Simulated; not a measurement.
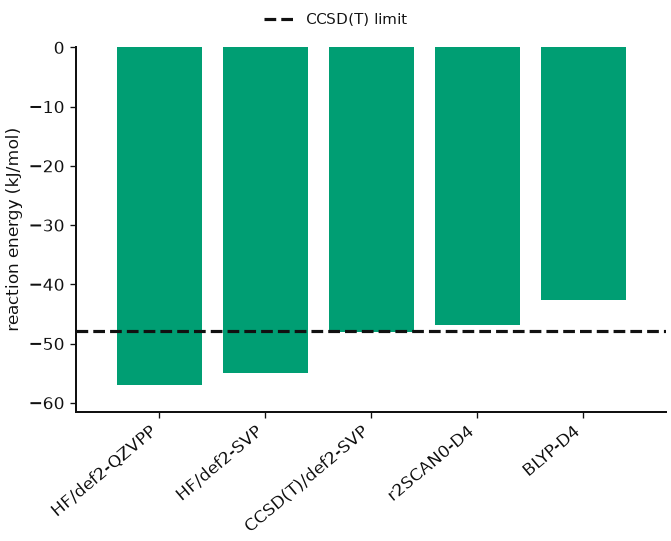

Electronic reaction energy of AlH₂S₂Cl ([SH][Al]([SH])[Cl]) + HBr (Br) → AlHSBrCl ([SH][Al]([Cl])[Br]) + H₂S (S) (SMILES in brackets) at several levels (functionals in def2-TZVPP unless a basis is named), isolated molecules at PBE0-D4 triple-zeta geometries, minima by their frequencies, no zero-point or thermal terms. The line is frozen-core CCSD(T) at the basis limit (MP2 extrapolated from triple and quadruple zeta, plus CCSD(T) less MP2 in a smaller set). The distance of HF/def2-SVP and CCSD(T)/def2-SVP to the limit includes basis error.

What do zero-point energy and temperature add?

Answer. Zero-point change 2.2 kJ/mol; at 298.15 K and 1 bar the CCSD(T) limit plus thermal terms gives an enthalpy of reaction of −46.0 and a free energy of −49.6 kJ/mol (harmonic PBE0-D4 modes, ideal gas).

What range do the values span, the line included?

Answer. From −56.9 kJ/mol (HF/def2-QZVPP) to −42.7 kJ/mol (BLYP-D4).

Known limits of this run: no scalar relativity up to krypton; outer-core shells are correlated without core-valence functions, which makes the correlated values less sure.
